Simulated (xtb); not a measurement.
# C$_{2}$H$_{6}$ClSi$_{2}$ (charge −1): geometry relaxation (part 1 of 3)

- system: C$_{2}$H$_{6}$ClSi$_{2}$, charge −1, SMILES Cl[SiH-][SiH]1CC1
- method: GFN2-xTB (xtb 6.7.1)

The geometry comes from this level: GFN2-xTB.

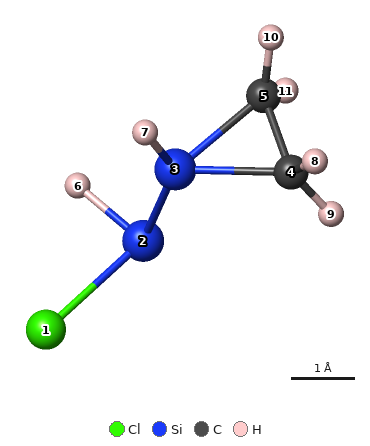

The starting structure (ball-and-stick view, seen at a tilt; atoms are numbered from 1 in the order of the input).

## Key numbers

```json
{"quantity": "outcome", "value": "converged"}
{"quantity": "electrons treated", "value": "30"}
{"quantity": "total energy", "value": "−15.515648 hartree"}
{"quantity": "dispersion energy", "value": "−0.009547 hartree"}
{"quantity": "basis functions", "value": "44"}
{"quantity": "HOMO", "value": "−4.22 eV"}
{"quantity": "LUMO", "value": "−1.20 eV"}
{"quantity": "hardware", "value": "1 thread of Intel Xeon @ 2.50GHz (Skylake/Cascade Lake), 189 GiB of memory available, shared host"}
{"quantity": "peak memory", "value": "0.072 GiB"}
```

## Input file (geom.xyz)
```
11

Cl    -0.55322     2.31015     3.00865
Si    -1.11189     1.65109     0.92951
Si     0.54803     0.24314     0.41117
C     -0.12122    -1.45059    -0.12438
C      0.18329    -0.53233    -1.28137
H     -0.58731     2.94011     0.34462
H      2.00482    -0.08382     0.54621
H      0.49829    -2.33755    -0.05890
H     -1.16764    -1.69674     0.01334
H      0.98245    -0.85096    -1.93891
H     -0.67560    -0.19251    -1.84993
```

Launch command:
```bash
xtb --opt vtight --gfn 2 -c -1 -- geom.xyz > run.log 2> xtb.err
```

## What the program printed
```
* xtb version 6.7.1
   ID    Z sym.   atoms
    1   17 Cl     1
    2   14 Si     2, 3
    3    6 C      4, 5
    4    1 H      6-11

           -------------------------------------------------
          |                Calculation Setup                |
           -------------------------------------------------

          program call               : xtb --opt vtight --gfn 2 -c -1 -- geom.xyz
          coordinate file            : geom.xyz
          omp threads                :                     1

           -------------------------------------------------
          |                 G F N 2 - x T B                 |
           -------------------------------------------------

      * Hamiltonian:
        H0-scaling (s, p, d)           1.850000    2.230000    2.230000
        zeta-weighting                 0.500000
      * Dispersion:
        s8                             2.700000
        a1                             0.520000
        a2                             5.000000
        s9                             5.000000
      * Repulsion:
        kExp                           1.500000    1.000000
        rExp                           1.000000
      * Coulomb:
        alpha                          2.000000
        third order                    shell-resolved
        anisotropic                    true
        a3                             3.000000
        a5                             4.000000
        cn-shift                       1.200000
        cn-exp                         4.000000
        max-rad                        5.000000

          ...................................................
          :                      SETUP                      :
          :.................................................:
          :  # basis functions                  44          :
          :  # atomic orbitals                  41          :
          :  # shells                           19          :
          :  # electrons                        30          :
          :  max. iterations                   250          :
          :  Hamiltonian                  GFN2-xTB          :
          :  restarted?                      false          :
          :  GBSA solvation                  false          :
          :  PC potential                    false          :
          :  electronic temp.          300.0000000     K    :
          :  accuracy                    1.0000000          :
          :  -> integral cutoff          0.2500000E+02      :
          :  -> integral neglect         0.1000000E-07      :
          :  -> SCF convergence          0.1000000E-05 Eh   :
          :  -> wf. convergence          0.1000000E-03 e    :
          :  Broyden damping             0.4000000          :
          :  net charge                         -1          :
          :  unpaired electrons                  0          :
          ...................................................

 iter      E             dE          RMSdq      gap      omega  full diag
   1    -15.5833531 -0.155834E+02  0.120E+01    2.62       0.0  T
   2    -15.6390637 -0.557106E-01  0.809E+00    2.67       1.0  T
   3    -15.6282091  0.108546E-01  0.450E+00    2.92       1.0  T
   4    -15.6169848  0.112243E-01  0.267E+00    2.80       1.0  T
   5    -15.6500148 -0.330300E-01  0.119E+00    3.01       1.0  T
   6    -15.6521509 -0.213614E-02  0.519E-01    3.03       1.0  T
   7    -15.6524456 -0.294668E-03  0.188E-01    3.02       1.0  T
   8    -15.6524919 -0.462940E-04  0.990E-02    3.02       1.0  T
   9    -15.6524951 -0.318806E-05  0.207E-02    3.02       1.5  T
  10    -15.6524952 -0.170375E-06  0.149E-02    3.02       2.0  T
  11    -15.6524955 -0.209438E-06  0.613E-03    3.02       4.9  T
  12    -15.6524955 -0.349696E-07  0.437E-03    3.02       6.9  T
  13    -15.6524955 -0.327890E-07  0.153E-03    3.02      19.7  T
  14    -15.6524955 -0.496544E-08  0.608E-04    3.02      49.6  T
  15    -15.6524955 -0.649626E-09  0.359E-04    3.02      84.1  T

   *** convergence criteria satisfied after 15 iterations ***

         #    Occupation            Energy/Eh            Energy/eV
      -------------------------------------------------------------
         1        2.0000           -0.8655141             -23.5518
       ...           ...                  ...                  ...
         9        2.0000           -0.2551767              -6.9437
        10        2.0000           -0.2469086              -6.7187
        11        2.0000           -0.2447794              -6.6608
        12        2.0000           -0.2377973              -6.4708
        13        2.0000           -0.2059042              -5.6029
        14        2.0000           -0.1727720              -4.7014
        15        2.0000           -0.1549081              -4.2153 (HOMO)
        16                         -0.0439368              -1.1956 (LUMO)
        17                         -0.0339634              -0.9242
        18                         -0.0112227              -0.3054
        19                          0.0530119               1.4425
        20                          0.0610514               1.6613
       ...                                ...                  ...
        41                          1.4697523              39.9940
      -------------------------------------------------------------
                  HL-Gap            0.1109714 Eh            3.0197 eV
             Fermi-level           -0.0994224 Eh           -2.7054 eV

 SCC (total)                   0 d,  0 h,  0 min,  0.025 sec
 SCC setup                      ...        0 min,  0.000 sec (  0.664%)
 Dispersion                     ...        0 min,  0.000 sec (  0.359%)
 classical contributions        ...        0 min,  0.000 sec (  0.136%)
 integral evaluation            ...        0 min,  0.003 sec ( 13.542%)
 iterations                     ...        0 min,  0.013 sec ( 53.389%)
 molecular gradient             ...        0 min,  0.008 sec ( 31.090%)
 printout                       ...        0 min,  0.000 sec (  0.745%)

         :::::::::::::::::::::::::::::::::::::::::::::::::::::
         ::                     SUMMARY                     ::
         :::::::::::::::::::::::::::::::::::::::::::::::::::::
         :: total energy             -15.515647722441 Eh    ::
         :: gradient norm              0.000568059427 Eh/a0 ::
         :: HOMO-LUMO gap              3.019684894274 eV    ::
         ::.................................................::
         :: SCC energy               -15.652482554290 Eh    ::
         :: -> isotropic ES            0.121277057269 Eh    ::
         :: -> anisotropic ES         -0.008125917495 Eh    ::
         :: -> anisotropic XC         -0.020391230142 Eh    ::
         :: -> dispersion             -0.009547202945 Eh    ::
         :: repulsion energy           0.136834831849 Eh    ::
         :: add. restraining           0.000000000000 Eh    ::
         :: total charge              -1.000000000000 e     ::
         :::::::::::::::::::::::::::::::::::::::::::::::::::::

      -----------------------------------------------------------
     |                   =====================                   |
     |                        A N C O P T                        |
     |                   =====================                   |
     |               Approximate Normal Coordinate               |
     |                Rational Function Optimizer                |
      -----------------------------------------------------------
      -----------------------------------------------------------
     |                   =====================                   |
     |                        A N C O P T                        |
     |                   =====================                   |
     |               Approximate Normal Coordinate               |
     |                Rational Function Optimizer                |
      -----------------------------------------------------------

          ...................................................
          :                      SETUP                      :
          :.................................................:
          :   optimization level         verytight          :
          :   max. optcycles                   220          :
          :   ANC micro-cycles                  20          :
          :   degrees of freedom                27          :
          :.................................................:
          :   RF solver                   davidson          :
          :   write xtbopt.log                true          :
          :   linear?                        false          :
          :   energy convergence         0.1000000E-06 Eh   :
          :   grad. convergence          0.2000000E-03 Eh/α :
          :   maxmium RF displ.          1.0000000          :
          :   Hlow (freq-cutoff)         0.1000000E-01      :
          :   Hmax (freq-cutoff)         5.0000000          :
          :   S6 in model hess.         20.0000000          :
          ...................................................

generating ANC from exact Hessian ...
Using Lindh-Hessian (1995)
 Shifting diagonal of input Hessian by    1.0315625458840726E-002
 Lowest  eigenvalues of input Hessian
    0.010000    0.000000    0.000000    0.000000    0.000000    0.000000
    0.000000    0.010666    0.011445    0.012131    0.013272    0.014675
    0.017138    0.025773    0.042847    0.043367    0.051133    0.072195
 Highest eigenvalues
    0.488072    0.678525    0.980727    1.082109    1.221413    1.457587

........................................................................
.............................. CYCLE    1 ..............................
........................................................................

 iter      E             dE          RMSdq      gap      omega  full diag
   1    -15.6524955 -0.156525E+02  0.216E-04    3.02       0.0  T
   2    -15.6524955 -0.334381E-10  0.156E-04    3.02     193.2  T
   3    -15.6524955 -0.719247E-11  0.152E-04    3.02     198.9  T
     SCC iter.                  ...        0 min,  0.004 sec
     gradient                   ...        0 min,  0.007 sec
 * total energy  :   -15.5156477 Eh     change       -0.2498908E-09 Eh
   gradient norm :     0.0005684 Eh/α   predicted     0.0000000E+00 (-100.00%)
   displ. norm   :     0.0093843 α      lambda       -0.1364169E-05
   maximum displ.:     0.0056721 α      in ANC's #6, #2, #11, ...

........................................................................
.............................. CYCLE    2 ..............................
........................................................................

 iter      E             dE          RMSdq      gap      omega  full diag
   1    -15.6522121 -0.156522E+02  0.270E-02    3.02       0.0  T
   2    -15.6522122 -0.788388E-07  0.187E-02    3.02       1.6  T
   3    -15.6522119  0.252952E-06  0.888E-03    3.02       3.4  T
   4    -15.6522122 -0.284216E-06  0.339E-03    3.02       8.9  T
   5    -15.6522122 -0.234637E-07  0.218E-03    3.02      13.8  T
   6    -15.6522122 -0.596620E-08  0.771E-04    3.02      39.1  T
   7    -15.6522122 -0.461332E-09  0.576E-04    3.02      52.3  T
     SCC iter.                  ...        0 min,  0.007 sec
     gradient                   ...        0 min,  0.007 sec
 * total energy  :   -15.5156476 Eh     change        0.1674791E-06 Eh
   gradient norm :     0.0004471 Eh/α   predicted    -0.6809065E-06 (-506.56%)
   displ. norm   :     0.0084963 α      lambda       -0.1447200E-05
   maximum displ.:     0.0072001 α      in ANC's #6, #4, #5, ...

........................................................................
.............................. CYCLE    3 ..............................
........................................................................

 iter      E             dE          RMSdq      gap      omega  full diag
   1    -15.6521646 -0.156522E+02  0.227E-02    3.02       0.0  T
   2    -15.6521647 -0.622261E-07  0.154E-02    3.02       2.0  T
   3    -15.6521645  0.151961E-06  0.672E-03    3.02       4.5  T
   4    -15.6521647 -0.175278E-06  0.254E-03    3.02      11.9  T
   5    -15.6521647 -0.801794E-08  0.178E-03    3.02      16.9  T
   6    -15.6521647 -0.852822E-08  0.832E-04    3.02      36.3  T
   7    -15.6521647 -0.105947E-08  0.552E-04    3.02      54.6  T
     SCC iter.                  ...        0 min,  0.006 sec
     gradient                   ...        0 min,  0.007 sec
 * total energy  :   -15.5156480 Eh     change       -0.4810825E-06 Eh
   gradient norm :     0.0003462 Eh/α   predicted    -0.7253254E-06 (  50.77%)
   displ. norm   :     0.0052789 α      lambda       -0.7871540E-06
   maximum displ.:     0.0025954 α      in ANC's #4, #11, #6, ...

........................................................................
.............................. CYCLE    4 ..............................
........................................................................

 iter      E             dE          RMSdq      gap      omega  full diag
   1    -15.6523762 -0.156524E+02  0.101E-02    3.02       0.0  T
   2    -15.6523762 -0.108790E-07  0.642E-03    3.02       4.7  T
   3    -15.6523762  0.701124E-08  0.265E-03    3.02      11.4  T
   4    -15.6523762 -0.112028E-07  0.939E-04    3.02      32.1  T
   5    -15.6523762  0.147143E-08  0.691E-04    3.02      43.6  T
     SCC iter.                  ...        0 min,  0.005 sec
     gradient                   ...        0 min,  0.007 sec
 * total energy  :   -15.5156482 Eh     change       -0.1631630E-06 Eh
   gradient norm :     0.0003878 Eh/α   predicted    -0.3939841E-06 ( 141.47%)
   displ. norm   :     0.0022931 α      lambda       -0.4493108E-06
   maximum displ.:     0.0014001 α      in ANC's #14, #12, #17, ...

........................................................................
.............................. CYCLE    5 ..............................
........................................................................

 iter      E             dE          RMSdq      gap      omega  full diag
   1    -15.6522701 -0.156523E+02  0.641E-03    3.02       0.0  T
   2    -15.6522701 -0.141622E-07  0.443E-03    3.02       6.8  T
   3    -15.6522701  0.363057E-08  0.260E-03    3.02      11.6  T
   4    -15.6522701 -0.714584E-08  0.868E-04    3.02      34.7  T
   5    -15.6522701  0.713266E-09  0.524E-04    3.02      57.5  T
     SCC iter.                  ...        0 min,  0.005 sec
     gradient                   ...        0 min,  0.007 sec
 * total energy  :   -15.5156483 Eh     change       -0.1034177E-06 Eh
   gradient norm :     0.0003162 Eh/α   predicted    -0.2252514E-06 ( 117.81%)
   displ. norm   :     0.0031678 α      lambda       -0.2932417E-06
   maximum displ.:     0.0018835 α      in ANC's #11, #2, #4, ...

........................................................................
.............................. CYCLE    6 ..............................
........................................................................

 iter      E             dE          RMSdq      gap      omega  full diag
   1    -15.6522586 -0.156523E+02  0.502E-03    3.02       0.0  T
   2    -15.6522586 -0.361580E-08  0.347E-03    3.02       8.7  T
   3    -15.6522586  0.475634E-08  0.142E-03    3.02      21.2  T
   4    -15.6522586 -0.367186E-08  0.584E-04    3.02      51.6  T
   5    -15.6522586 -0.202059E-08  0.524E-04    3.02      57.5  T
     SCC iter.                  ...        0 min,  0.005 sec
     gradient                   ...        0 min,  0.007 sec
 * total energy  :   -15.5156484 Eh     change       -0.9511320E-07 Eh
   gradient norm :     0.0001227 Eh/α   predicted    -0.1468410E-06 (  54.39%)
   displ. norm   :     0.0022867 α      lambda       -0.1085883E-06
   maximum displ.:     0.0012040 α      in ANC's #4, #11, #5, ...

   *** GEOMETRY OPTIMIZATION CONVERGED AFTER 6 ITERATIONS ***

------------------------------------------------------------------------
 total energy gain   :        -0.0000007 Eh       -0.0004 kcal/mol
 total RMSD          :         0.0023751 a0        0.0013 Å
 total power (kW/mol):        -0.0002956 (step)   -0.0181 (real)
------------------------------------------------------------------------
```

Timing: the xtb run behind this (11 atoms in its input) took 0.2 s of wall time on one thread of Intel Xeon at 2.5 GHz (Skylake/Cascade Lake). The machine was shared with other jobs, which can slow a run.
